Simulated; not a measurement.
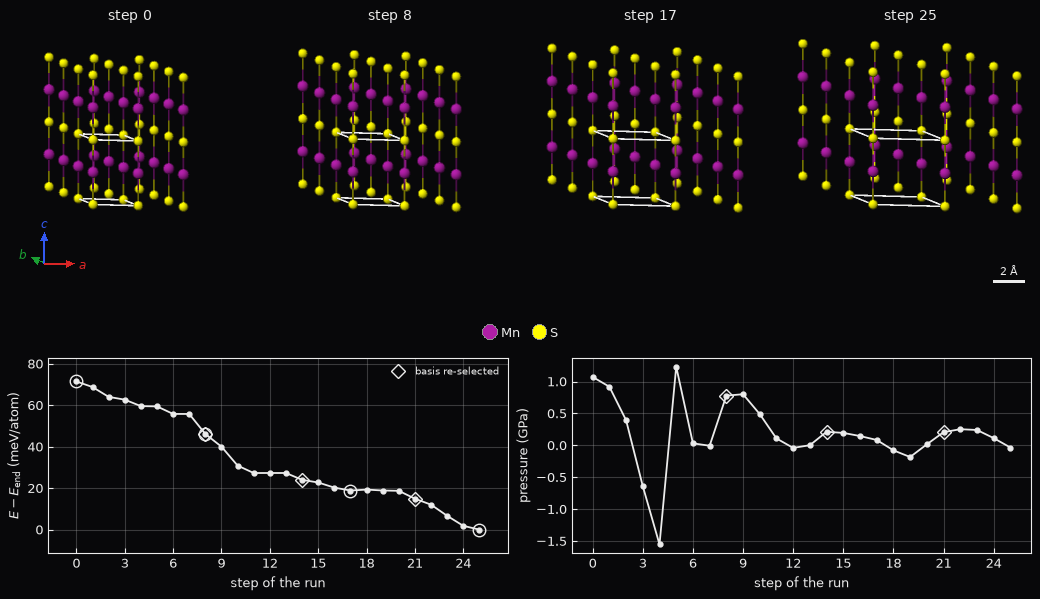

Frames of a relaxation of solid MnS (a generated structure, set up in P6/mmm), marked on the history of the run. Style: ball-and-stick. Shown: the cell of the calculation, repeated 2 × 3 × 2 with one cell outlined, slightly off an axis.

These are results of DFT PBE, scalar-relativistic, plane waves, PAW, not measurements.

The input:
```yaml
crystal:
  lattice:
    - [3.026429478, 0.0, 0.0]
    - [-1.513214739, 2.6209648107, 0.0]
    - [0.0, 0.0, 4.2862428622]
  atoms:
    - { symbol: Mn, position: [0.0, 0.0, 0.5], spin: 2.86 }
    - { symbol: S, position: [0.0, 0.0, 0.0], spin: -0.16 }
basis:
  ecutwfc: 420
kpoints:
  mp_grid: { grid: [24, 24, 14] }
hamiltonian:
  xc: pbe
scf:
  occupations: { method: gaussian, width: 0.1 }
output:
  forces: true
  stress: true
  eigenvalues: true
  populations: true
  write_density: true
  write_potential: true
  elf: true
  volumetric_format: npy
magnetization:
  spin_polarized: true
relax:
  adjacent_minimum: "off"
  f_tol: 0.01
  max_steps: 80
  cell: { stress_tol: 0.05 }
```

Run as
```bash
dft run input.yaml --threads 1 --pin off --max-ram 2048MiB --backend cpu --events-out ev --progress --plain --runs-dir out
```

Describe the path.

The run was cut off at its time limit before the relaxation converged, so the last structure is only a point on the way. No atom moves by more than 0.005 Å relative to the cell. Cell: a = b 3.026 → 4.822 Å (+59.3 %), c 4.286 → 4.387 Å (+2.4 %). Volume +159.8 %. Near-neighbour distances that change, for instance: Mn1–S2 2.143 → 2.194 Å. The space group stays P6/mmm (No. 191). The energy falls by 71.5 meV per atom in 22 accepted moves (25 points after the start). All forces vanish by symmetry, so only the cell relaxes. The pressure goes from 1.07 to −0.03 GPa. At 3 points the geometry stayed and the basis and grid were re-selected for the new cell (energy shift of 9.7 meV per atom at most each time). The run took 23 min on 1 thread of Intel(R) Xeon(R) Platinum 8488C (Sapphire Rapids) (shared host), peak memory 1.1 GiB. From step 0 to 8: volume +31.9 %, energy −25.3 meV per atom. From step 8 to 17: volume +47.8 %, energy −27.3 meV per atom. From step 17 to 25: volume +33.3 %, energy −18.8 meV per atom.
